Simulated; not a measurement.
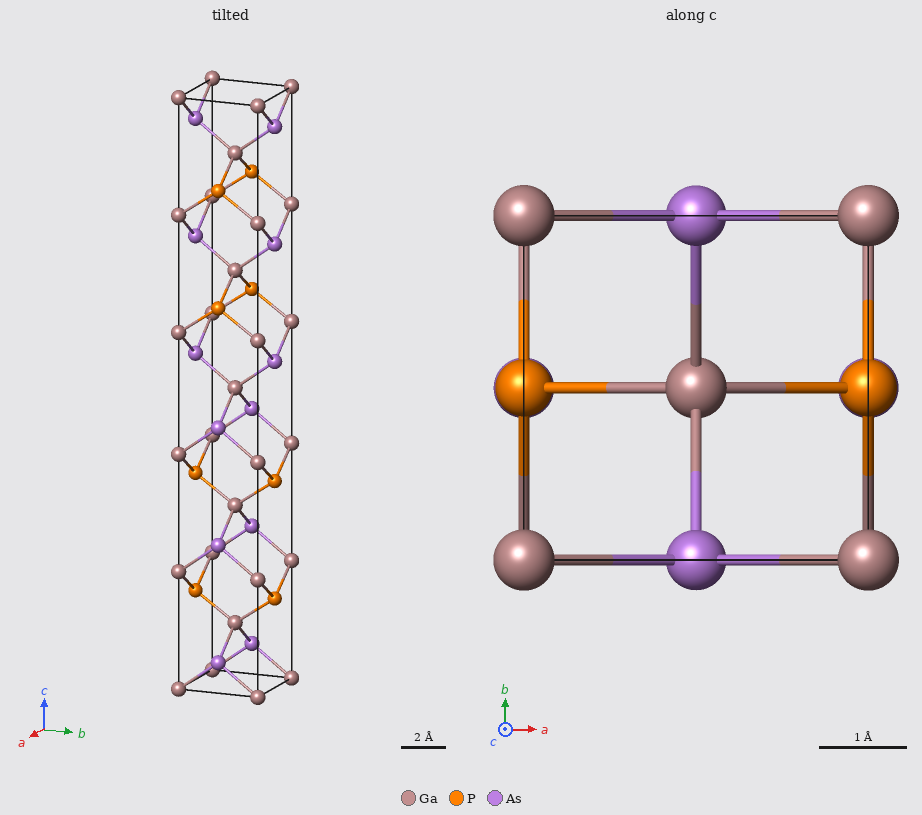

Crystal structure, ball-and-stick style, seen slightly off an axis and along the c axis. The wireframe shows the conventional unit cell.

Ga5As3P2, space group I-4m2 (No. 119), a = 3.991 Å, b = 3.991 Å, c = 28.274 Å, α = 90.00°, β = 90.00°, γ = 90.00°. The structure comes from a structure type filled with these elements by a generator (whether the compound takes this form wasn't checked). Earlier steps of the study, as a rule a relaxation of our own, may have changed the cell and positions, so they can lie some per cent off the listed ones. It went into a calculation with the program.

This one geometry was computed with an electronic-structure code (DFT, plane waves, PAW) at three levels of theory: PBEsol, r2SCAN and PBE.

Q: Which level gives the highest pressure at this volume, and what does that say about its equilibrium volume?

A: Highest: PBE (0.0 GPa), which points to the largest equilibrium volume. Lowest, with the smallest volume: PBEsol (-2.9 GPa) and r2SCAN (-2.6 GPa). Levels within 0.5 GPa of each other can't be told apart.

Q: How does the band gap change with the level of theory?

A: PBEsol: a gap of 0.60 eV, direct; PBE: a gap of 0.67 eV, direct; r2SCAN: a gap of 1.15 eV, direct.

Q: Collect the results in a table.

A:
| level | cutoff (eV) | k-mesh of the run's cell | gap (eV) | pressure (GPa) |
| --- | --- | --- | --- | --- |
| PBEsol | 420 | 10×10×10 | 0.60 | -2.9 |
| r2SCAN | 500 | 10×10×10 | 1.15 | -2.6 |
| PBE | 420 | 10×10×10 | 0.67 | 0.0 |

Gaps are taken on the k-mesh, the band path or extra points of each run.

Wall time of the runs with 10 atoms in the input: PBE single point, 6.1 min; PBEsol single point, 6.6 min; r2SCAN single point, 11 min. They ran on 4 threads of Intel Xeon Platinum 8259CL (Skylake/Cascade Lake). Launch command: `dft run input.yaml --threads 4 --pin off --max-ram 8192MiB --backend cpu --events-out ev --progress --plain --runs-dir out`. This isn't a like-for-like benchmark. The hosts were shared with other jobs. The program was a development build.
